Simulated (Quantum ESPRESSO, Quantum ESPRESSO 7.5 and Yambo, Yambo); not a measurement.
# A GW chain in Yambo: CaClF (1T monolayer (Janus))

Aim: the G0W0 gap of CaClF (1T monolayer (Janus)) on PBE, step by step.

Main program and level: Quantum ESPRESSO 7.5 and Yambo 5.3.0; PBE and many-body steps on it, plane waves.

## (1) Starting point

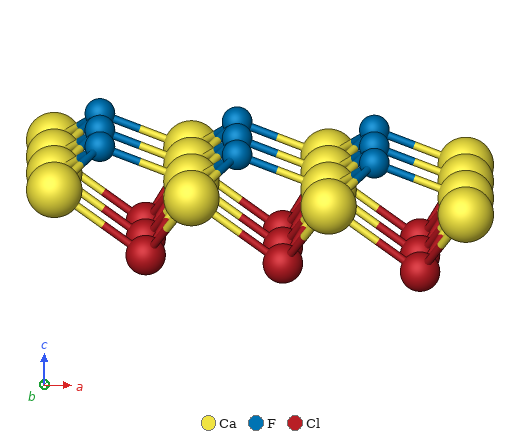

The cell as given, nearly edge on (calcium yellow, fluorine blue, chlorine red). 3×3×1 cells are drawn. Some periodic images of atoms are drawn too.

The cell holds 3 atoms: 1 Ca, 1 F and 1 Cl. Cell: a = 3.806 Å, b = 3.806 Å, c = 15.000 Å, α = 90.0°, β = 90.0°, γ = 120.0°. Vacuum lies along c.

The structure was relaxed with PBE. The runs that relaxed it are not among those shown.

## (2) Ground state

This step: Quantum ESPRESSO 7.5; DFT, PBE, plane waves, norm-conserving pseudopotentials.

The ground-state density comes first.

pw.in reads:

```
&control
  calculation = 'scf'
  prefix = 'x'
  outdir = 'o'
  pseudo_dir = 'pseudo'
/
&system
  ibrav = 0
  nat = 3
  ntyp = 3
  ecutwfc = 72.0
  nbnd = 17
  force_symmorphic = .true.
/
&electrons
  conv_thr = 1e-10
  electron_maxstep = 80
  mixing_beta = 0.5
/
ATOMIC_SPECIES
  Ca 40.078 Ca.upf
  F 18.998 F.upf
  Cl 35.45 Cl.upf
CELL_PARAMETERS angstrom
  3.8064539157 0.0000000001 0.0000000000
  -1.9032269579 3.2964857893 0.0000000000
  0.0000000000 0.0000000000 15.0000000000
ATOMIC_POSITIONS crystal
  Ca 0.0000000000 0.0000000000 0.5162983873
  F 0.3333333333 0.6666666667 0.5725748169
  Cl 0.6666666667 0.3333333333 0.4111267958
K_POINTS automatic
  9 9 1 0 0 0
```

Launch:

```
$ OMP_NUM_THREADS=1 mpirun -n 4 pw.x -nk 4 -in pw.in > pw.out
```

The log of the run:

```text
Program PWSCF v.7.5 starts

     This program is part of the open-source Quantum ESPRESSO suite
     for quantum simulation of materials; please cite
         "P. Giannozzi et al., J. Phys.:Condens. Matter 21 395502 (2009);
         "P. Giannozzi et al., J. Phys.:Condens. Matter 29 465901 (2017);
         "P. Giannozzi et al., J. Chem. Phys. 152 154105 (2020);
     in publications or presentations arising from this work. More details at
     Message from routine setup:
     using ibrav=0 with symmetry is DISCOURAGED, use correct ibrav instead

     G-vector sticks info

     bravais-lattice index     =            0
     lattice parameter (alat)  =       7.1932  a.u.
     unit-cell volume          =    1270.1635 (a.u.)^3
     number of atoms/cell      =            3
     number of atomic types    =            3
     number of electrons       =        24.00
     number of Kohn-Sham states=           17
     kinetic-energy cutoff     =      72.0000  Ry
     charge density cutoff     =     288.0000  Ry
     scf convergence threshold =      1.0E-10
     mixing beta               =       0.5000
     number of iterations used =            8  plain     mixing
     Exchange-correlation= PBE
                           (   1   4   3   4   0   0   0)

     celldm(1)=   7.193155  celldm(2)=   0.000000  celldm(3)=   0.000000
     celldm(4)=   0.000000  celldm(5)=   0.000000  celldm(6)=   0.000000

     crystal axes: (cart. coord. in units of alat)
               a(1) = (   1.000000   0.000000   0.000000 )
               a(2) = (  -0.500000   0.866025   0.000000 )
               a(3) = (   0.000000   0.000000   3.940676 )

     reciprocal axes: (cart. coord. in units 2 pi/alat)
               b(1) = (  1.000000  0.577350 -0.000000 )
               b(2) = ( -0.000000  1.154701  0.000000 )
               b(3) = (  0.000000 -0.000000  0.253764 )
     Pseudo is Norm-conserving + core correction, Zval = 10.0
     Generated using ONCVPSP code by D. R. Hamann
     Using radial grid of 1766 points,  6 beta functions with:
     Pseudo is Norm-conserving + core correction, Zval =  7.0
     Generated using ONCVPSP code by D. R. Hamann
     Using radial grid of  832 points,  5 beta functions with:
     Pseudo is Norm-conserving + core correction, Zval =  7.0
     Generated using ONCVPSP code by D. R. Hamann
     Using radial grid of 1028 points,  6 beta functions with:
     Ca               10.00    40.07800     Ca( 1.00)
     F                 7.00    18.99800     F ( 1.00)
     Cl                7.00    35.45000     Cl( 1.00)

      6 Sym. Ops. (no inversion) found

   Cartesian axes

     site n.     atom                  positions (alat units)
         1        Ca     tau(   1) = (   0.0000000   0.0000000   2.0345644  )
         2        F      tau(   2) = (  -0.0000000   0.5773503   2.2563316  )
         3        Cl     tau(   3) = (   0.5000000   0.2886751   1.6201173  )

     number of k points=    12
                       cart. coord. in units 2pi/alat
        k(    1) = (   0.0000000   0.0000000   0.0000000), wk =   0.0246914
        k(    2) = (  -0.0000000   0.1283001   0.0000000), wk =   0.1481481
        k(    3) = (  -0.0000000   0.2566001   0.0000000), wk =   0.1481481
        k(    4) = (  -0.0000000   0.3849002   0.0000000), wk =   0.1481481
        k(    5) = (  -0.0000000   0.5132002   0.0000000), wk =   0.1481481
        k(    6) = (   0.1111111   0.1924501   0.0000000), wk =   0.1481481
        k(    7) = (   0.1111111   0.3207501   0.0000000), wk =   0.2962963
        k(    8) = (   0.1111111   0.4490502   0.0000000), wk =   0.2962963
        k(    9) = (   0.1111111   0.5773503   0.0000000), wk =   0.1481481
        k(   10) = (   0.2222222   0.3849002   0.0000000), wk =   0.1481481
        k(   11) = (   0.2222222   0.5132002   0.0000000), wk =   0.2962963
        k(   12) = (   0.3333333   0.5773503   0.0000000), wk =   0.0493827

     Dense  grid:   104955 G-vectors     FFT dimensions: (  40,  40, 160)

     Initial potential from superposition of free atoms

     starting charge      23.9951, renormalised to      24.0000
     Starting wfcs are   13 randomized atomic wfcs +    4 random wfcs

     per-process dynamical memory:    79.6 Mb

     Self-consistent Calculation

     iteration #  1     ecut=    72.00 Ry     beta= 0.50

     total energy              =    -159.95420820 Ry
     estimated scf accuracy    <       0.26245703 Ry

     iteration #  2     ecut=    72.00 Ry     beta= 0.50

     total energy              =    -160.02302625 Ry
     estimated scf accuracy    <       0.04860754 Ry

     iteration #  3     ecut=    72.00 Ry     beta= 0.50

     total energy              =    -160.03279615 Ry
     estimated scf accuracy    <       0.00420759 Ry

     iteration #  4     ecut=    72.00 Ry     beta= 0.50

     total energy              =    -160.03331700 Ry
     estimated scf accuracy    <       0.00050057 Ry

     iteration #  5     ecut=    72.00 Ry     beta= 0.50

     total energy              =    -160.03339163 Ry
     estimated scf accuracy    <       0.00003392 Ry

     iteration #  6     ecut=    72.00 Ry     beta= 0.50

     total energy              =    -160.03340014 Ry
     estimated scf accuracy    <       0.00000382 Ry

     iteration #  7     ecut=    72.00 Ry     beta= 0.50

     total energy              =    -160.03340100 Ry
     estimated scf accuracy    <       0.00000034 Ry

     iteration #  8     ecut=    72.00 Ry     beta= 0.50

     total energy              =    -160.03340114 Ry
     estimated scf accuracy    <       0.00000004 Ry

     iteration #  9     ecut=    72.00 Ry     beta= 0.50

     total energy              =    -160.03340115 Ry
     estimated scf accuracy    <          1.2E-09 Ry

     iteration # 10     ecut=    72.00 Ry     beta= 0.50

     total energy              =    -160.03340115 Ry
     estimated scf accuracy    <          1.3E-10 Ry

     iteration # 11     ecut=    72.00 Ry     beta= 0.50

     End of self-consistent calculation

          k = 0.0000 0.0000 0.0000 ( 13085 PWs)   bands (ev):

   -42.0774 -25.0883 -23.0268 -23.0087 -23.0087 -16.4611  -6.8409  -6.8409
    -6.6776  -4.8175  -4.0302  -4.0302   1.1207   2.8209   2.8882   2.8882
     3.1807

          k =-0.0000 0.1283 0.0000 ( 13123 PWs)   bands (ev):

   -42.0751 -25.1155 -23.1074 -23.0145 -22.9103 -16.4382  -6.8814  -6.8207
    -6.6414  -4.7722  -4.2360  -4.0797   1.3075   2.6351   3.0022   3.0478
     3.3752

          k =-0.0000 0.2566 0.0000 ( 13119 PWs)   bands (ev):

   -42.0691 -25.1840 -23.1493 -23.0289 -22.8250 -16.3770  -6.9529  -6.7705
    -6.5729  -4.8136  -4.5524  -4.1980   1.7551   2.4515   3.2280   3.2915
     3.6936

          k =-0.0000 0.3849 0.0000 ( 13097 PWs)   bands (ev):

     [... further k-points ...]

     highest occupied, lowest unoccupied level (ev):    -4.0302    1.1207

!    total energy              =    -160.03340115 Ry
     estimated scf accuracy    <          1.5E-11 Ry

     The total energy is the sum of the following terms:
     one-electron contribution =    -495.09444184 Ry
     hartree contribution      =     250.99511285 Ry
     xc contribution           =     -34.87608325 Ry
     ewald contribution        =     118.94201108 Ry

     convergence has been achieved in  11 iterations

     XML data file, charge density, pseudopotentials, collected wavefunctions

=------------------------------------------------------------------------------=
   JOB DONE.
=------------------------------------------------------------------------------=
```

Wall time 13 s (4 MPI ranks of Arm Neoverse V2, shared host); peak memory 0.52 GiB; 50 s of CPU time.

Numbers from this step:

```yaml
total_energy: -2177.3653 eV
gap: 5.151 eV
k_of_the_valence_top: 0, 0, 0
k_of_the_conduction_bottom: 0, 0, 0
least_direct_gap: 5.151 eV
```

The gap is direct, at Γ.

## (3) Bands along the symmetry lines

The cheap functional maps the bands first; the places of the edges decide which points the dearer methods must see.

pw.in reads:

```
&control
  calculation = 'bands'
  prefix = 'x'
  outdir = 'o'
  pseudo_dir = 'pseudo'
/
&system
  ibrav = 0
  nat = 3
  ntyp = 3
  ecutwfc = 72.0
  nbnd = 18
  force_symmorphic = .true.
/
&electrons
  conv_thr = 1e-9
  electron_maxstep = 80
  diago_full_acc = .true.
  diago_thr_init = 5e-6
/
ATOMIC_SPECIES
  Ca 40.078 Ca.upf
  F 18.998 F.upf
  Cl 35.45 Cl.upf
CELL_PARAMETERS angstrom
  3.8064539157 0.0000000001 0.0000000000
  -1.9032269579 3.2964857893 0.0000000000
  0.0000000000 0.0000000000 15.0000000000
ATOMIC_POSITIONS crystal
  Ca 0.0000000000 0.0000000000 0.5162983873
  F 0.3333333333 0.6666666667 0.5725748169
  Cl 0.6666666667 0.3333333333 0.4111267958
K_POINTS crystal
  25
  0.00000000 0.00000000 0.00000000 1
  0.06250000 0.00000000 0.00000000 1
  0.12500000 0.00000000 0.00000000 1
  0.18750000 0.00000000 0.00000000 1
  0.25000000 0.00000000 0.00000000 1
  0.31250000 0.00000000 0.00000000 1
  0.37500000 0.00000000 0.00000000 1
  0.43750000 0.00000000 0.00000000 1
  0.50000000 0.00000000 0.00000000 1
  0.47916667 0.04166667 0.00000000 1
  0.45833333 0.08333333 0.00000000 1
  0.43750000 0.12500000 0.00000000 1
  0.41666666 0.16666666 0.00000000 1
  0.39583333 0.20833333 0.00000000 1
  0.37500000 0.25000000 0.00000000 1
  0.35416666 0.29166666 0.00000000 1
  0.33333333 0.33333333 0.00000000 1
  0.29166666 0.29166666 0.00000000 1
  0.25000000 0.25000000 0.00000000 1
  0.20833333 0.20833333 0.00000000 1
  0.16666666 0.16666666 0.00000000 1
  0.12500000 0.12500000 0.00000000 1
  0.08333333 0.08333333 0.00000000 1
  0.04166667 0.04166667 0.00000000 1
  0.00000000 0.00000000 0.00000000 1
```

The log of the run:

```text
[banner, memory and clock lines left out]
Program PWSCF v.7.5 starts

     Atomic positions and unit cell read from directory:
     o/x.save/

     Message from routine setup:
     using ibrav=0 with symmetry is DISCOURAGED, use correct ibrav instead

     G-vector sticks info

     bravais-lattice index     =            0
     lattice parameter (alat)  =       7.1932  a.u.
     unit-cell volume          =    1270.1635 (a.u.)^3
     number of atoms/cell      =            3
     number of atomic types    =            3
     number of electrons       =        24.00
     number of Kohn-Sham states=           18
     kinetic-energy cutoff     =      72.0000  Ry
     charge density cutoff     =     288.0000  Ry
     Exchange-correlation= PBE
                           (   1   4   3   4   0   0   0)

     celldm(1)=   7.193155  celldm(2)=   0.000000  celldm(3)=   0.000000
     celldm(4)=   0.000000  celldm(5)=   0.000000  celldm(6)=   0.000000

     crystal axes: (cart. coord. in units of alat)
               a(1) = (   1.000000   0.000000   0.000000 )
               a(2) = (  -0.500000   0.866025   0.000000 )
               a(3) = (   0.000000   0.000000   3.940676 )

     reciprocal axes: (cart. coord. in units 2 pi/alat)
               b(1) = (  1.000000  0.577350 -0.000000 )
               b(2) = ( -0.000000  1.154701  0.000000 )
               b(3) = (  0.000000 -0.000000  0.253764 )
     Pseudo is Norm-conserving + core correction, Zval = 10.0
     Generated using ONCVPSP code by D. R. Hamann
     Using radial grid of 1766 points,  6 beta functions with:
     Pseudo is Norm-conserving + core correction, Zval =  7.0
     Generated using ONCVPSP code by D. R. Hamann
     Using radial grid of  832 points,  5 beta functions with:
     Pseudo is Norm-conserving + core correction, Zval =  7.0
     Generated using ONCVPSP code by D. R. Hamann
     Using radial grid of 1028 points,  6 beta functions with:
     Ca               10.00    40.07800     Ca( 1.00)
     F                 7.00    18.99800     F ( 1.00)
     Cl                7.00    35.45000     Cl( 1.00)

      6 Sym. Ops. (no inversion) found

   Cartesian axes

     site n.     atom                  positions (alat units)
         1        Ca     tau(   1) = (   0.0000000   0.0000000   2.0345644  )
         2        F      tau(   2) = (  -0.0000000   0.5773503   2.2563316  )
         3        Cl     tau(   3) = (   0.5000000   0.2886751   1.6201173  )

     number of k points=    25
                       cart. coord. in units 2pi/alat
        k(    1) = (   0.0000000   0.0000000   0.0000000), wk =   0.0800000
        k(    2) = (   0.0625000   0.0360844   0.0000000), wk =   0.0800000
        k(    3) = (   0.1250000   0.0721688   0.0000000), wk =   0.0800000
[...]
[... 13 further rows ...]
        k(   24) = (   0.0416667   0.0721688   0.0000000), wk =   0.0800000
        k(   25) = (   0.0000000   0.0000000   0.0000000), wk =   0.0800000

     Dense  grid:   104955 G-vectors     FFT dimensions: (  40,  40, 160)

     The potential is recalculated from file :
     o/x.save/charge-density

     Starting wfcs are   13 randomized atomic wfcs +    5 random wfcs

     Band Structure Calculation

     End of band structure calculation

          k = 0.0000 0.0000 0.0000 ( 13085 PWs)   bands (ev):

   -42.0775 -25.0883 -23.0268 -23.0088 -23.0088 -16.4611  -6.8409  -6.8409
    -6.6777  -4.8175  -4.0302  -4.0302   1.1207   2.8208   2.8881   2.8881
     3.1804   3.3989

          k = 0.0625 0.0361 0.0000 ( 13099 PWs)   bands (ev):

   -42.0767 -25.0972 -23.0733 -23.0106 -22.9564 -16.4537  -6.8556  -6.8344
[...]
3.2466   3.4396

          k = 0.1250 0.0722 0.0000 ( 13119 PWs)   bands (ev):

[...]
3.4174   3.5692

[...]
k = 0.0417 0.0722 0.0000 ( 13099 PWs)   bands (ev):

[...]
3.2681   3.4531

          k = 0.0000 0.0000 0.0000 ( 13085 PWs)   bands (ev):

   -42.0775 -25.0883 -23.0268 -23.0088 -23.0088 -16.4611  -6.8409  -6.8409
    -6.6777  -4.8175  -4.0302  -4.0302   1.1207   2.8208   2.8881   2.8881
     3.1804   3.3989

     XML data file, pseudopotentials, collected wavefunctions
```

Wall time 12 s (4 MPI ranks); peak memory 0.41 GiB.

This step gave:

```
gap                        : 5.151 eV
k of the valence top       : 0, 0, 0
k of the conduction bottom : 0, 0, 0
least direct gap           : 5.151 eV
```

The gap is 5.151 eV, as in the run before at this level.

The electronic bands at the labelled points (eV, zero at the top of the highest filled band):

| point | band 9 | band 10 | band 11 | band 12 | band 13 | band 14 | band 15 | band 16 |
| --- | --- | --- | --- | --- | --- | --- | --- | --- |
| Γ | -2.65 | -0.79 | 0.00 | 0.00 | 5.15 | 6.85 | 6.92 | 6.92 |
| M | -2.45 | -1.27 | -0.58 | -0.38 | 6.06 | 6.97 | 7.93 | 8.04 |
| K | -2.45 | -1.02 | -0.90 | -0.61 | 6.44 | 6.94 | 7.56 | 7.91 |
| Γ | -2.65 | -0.79 | 0.00 | 0.00 | 5.15 | 6.85 | 6.92 | 6.92 |

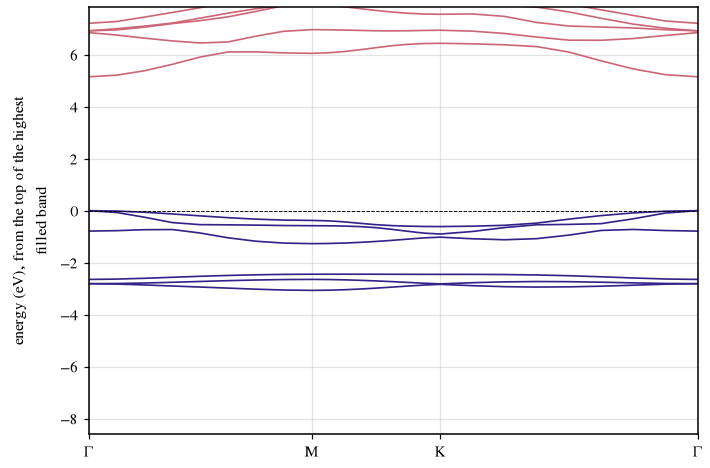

Electronic bands along the path; lines of filled and empty bands in two colours.

## (4) Empty states on the mesh, 6×6×1 mesh, 100 bands

The sums over transitions need many empty states on a uniform mesh; this step solves for them.

pw.in reads:

```
&control
  calculation = 'nscf'
  prefix = 'x'
  outdir = 'o'
  pseudo_dir = 'pseudo'
/
&system
  ibrav = 0
  nat = 3
  ntyp = 3
  ecutwfc = 72.0
  nbnd = 100
  force_symmorphic = .true.
/
&electrons
  conv_thr = 1e-9
  electron_maxstep = 80
  diago_full_acc = .true.
  diago_thr_init = 5e-6
/
ATOMIC_SPECIES
  Ca 40.078 Ca.upf
  F 18.998 F.upf
  Cl 35.45 Cl.upf
CELL_PARAMETERS angstrom
  3.8064539157 0.0000000001 0.0000000000
  -1.9032269579 3.2964857893 0.0000000000
  0.0000000000 0.0000000000 15.0000000000
ATOMIC_POSITIONS crystal
  Ca 0.0000000000 0.0000000000 0.5162983873
  F 0.3333333333 0.6666666667 0.5725748169
  Cl 0.6666666667 0.3333333333 0.4111267958
K_POINTS automatic
  6 6 1 0 0 0
```

The log of the run:

```text
[banner, memory and clock lines left out]
Program PWSCF v.7.5 starts

     Atomic positions and unit cell read from directory:
     o/x.save/

     Message from routine setup:
     using ibrav=0 with symmetry is DISCOURAGED, use correct ibrav instead

     G-vector sticks info

     bravais-lattice index     =            0
     lattice parameter (alat)  =       7.1932  a.u.
     unit-cell volume          =    1270.1635 (a.u.)^3
     number of atoms/cell      =            3
     number of atomic types    =            3
     number of electrons       =        24.00
     number of Kohn-Sham states=          100
     kinetic-energy cutoff     =      72.0000  Ry
     charge density cutoff     =     288.0000  Ry
     Exchange-correlation= PBE
                           (   1   4   3   4   0   0   0)

     celldm(1)=   7.193155  celldm(2)=   0.000000  celldm(3)=   0.000000
     celldm(4)=   0.000000  celldm(5)=   0.000000  celldm(6)=   0.000000

     crystal axes: (cart. coord. in units of alat)
               a(1) = (   1.000000   0.000000   0.000000 )
               a(2) = (  -0.500000   0.866025   0.000000 )
               a(3) = (   0.000000   0.000000   3.940676 )

     reciprocal axes: (cart. coord. in units 2 pi/alat)
               b(1) = (  1.000000  0.577350 -0.000000 )
               b(2) = ( -0.000000  1.154701  0.000000 )
               b(3) = (  0.000000 -0.000000  0.253764 )
     Pseudo is Norm-conserving + core correction, Zval = 10.0
     Generated using ONCVPSP code by D. R. Hamann
     Using radial grid of 1766 points,  6 beta functions with:
     Pseudo is Norm-conserving + core correction, Zval =  7.0
     Generated using ONCVPSP code by D. R. Hamann
     Using radial grid of  832 points,  5 beta functions with:
     Pseudo is Norm-conserving + core correction, Zval =  7.0
     Generated using ONCVPSP code by D. R. Hamann
     Using radial grid of 1028 points,  6 beta functions with:
     Ca               10.00    40.07800     Ca( 1.00)
     F                 7.00    18.99800     F ( 1.00)
     Cl                7.00    35.45000     Cl( 1.00)

      6 Sym. Ops. (no inversion) found

   Cartesian axes

     site n.     atom                  positions (alat units)
         1        Ca     tau(   1) = (   0.0000000   0.0000000   2.0345644  )
         2        F      tau(   2) = (  -0.0000000   0.5773503   2.2563316  )
         3        Cl     tau(   3) = (   0.5000000   0.2886751   1.6201173  )

     number of k points=     7
                       cart. coord. in units 2pi/alat
        k(    1) = (   0.0000000   0.0000000   0.0000000), wk =   0.0555556
        k(    2) = (  -0.0000000   0.1924501   0.0000000), wk =   0.3333333
        k(    3) = (  -0.0000000   0.3849002   0.0000000), wk =   0.3333333
        k(    4) = (   0.0000000  -0.5773503   0.0000000), wk =   0.1666667
        k(    5) = (   0.1666667   0.2886751   0.0000000), wk =   0.3333333
        k(    6) = (   0.1666667   0.4811252   0.0000000), wk =   0.6666667
        k(    7) = (   0.3333333   0.5773503   0.0000000), wk =   0.1111111

     Dense  grid:   104955 G-vectors     FFT dimensions: (  40,  40, 160)

     The potential is recalculated from file :
     o/x.save/charge-density

     Starting wfcs are   13 randomized atomic wfcs +   87 random wfcs

     Band Structure Calculation

     End of band structure calculation

          k = 0.0000 0.0000 0.0000 ( 13085 PWs)   bands (ev):

   -42.0775 -25.0883 -23.0268 -23.0088 -23.0088 -16.4611  -6.8409  -6.8409
    -6.6777  -4.8175  -4.0302  -4.0302   1.1207   2.8208   2.8881   2.8881
     3.1804   3.3989   4.3432   4.3432   4.9643   5.3283   7.0823   9.1750
[...]
32.0767  32.9577  33.2474  34.0817

          k =-0.0000 0.1925 0.0000 ( 13135 PWs)   bands (ev):

[...]
33.0548  33.6211  33.9326  34.3167

          k =-0.0000 0.3849 0.0000 ( 13097 PWs)   bands (ev):

[...]
28.2574  28.5221  29.1998  29.2815  29.6624  29.9162  30.0390  30.4396
    30.6385  30.9586  31.2524  31.3312  31.5227  32.0826  32.1273  32.5331
    32.6297  32.8281  32.8785  33.1908

          k = 0.0000-0.5774 0.0000 ( 13102 PWs)   bands (ev):

     [... further k-points ...]

     highest occupied, lowest unoccupied level (ev):    -4.0302    1.1207

     XML data file, pseudopotentials, collected wavefunctions
```

Wall time 24 s (4 MPI ranks); peak memory 0.76 GiB; 95 s of CPU time.

Numbers from this step:

```
gap                                                           : 5.151 eV
k of the valence top                                          : 0, 0, 0
k of the conduction bottom                                    : 0, 0, 0
least direct gap                                              : 5.151 eV
k points computed                                             : 7
lowest point of the top converged band, above the valence top : 37.22 eV
```

On this mesh the gap is 5.151 eV.

[end of part 1 of 2]

[Paths, hosts, dates, memory and timing lines, banners, echoed tables and standing remarks are left out of the program output.]

[Logs are printed without paths, hosts, clocks, repeated set-up lines and the standing remarks that a program may print on its own settings, such as how far it seeks lower states.]

[Runs of the session that timed out or met a known fault of the program may be left out.]

[Hosts, paths, dates, database ids (printed as entryN), source tags and the programs' standing remarks are cut or masked in the printed files.]
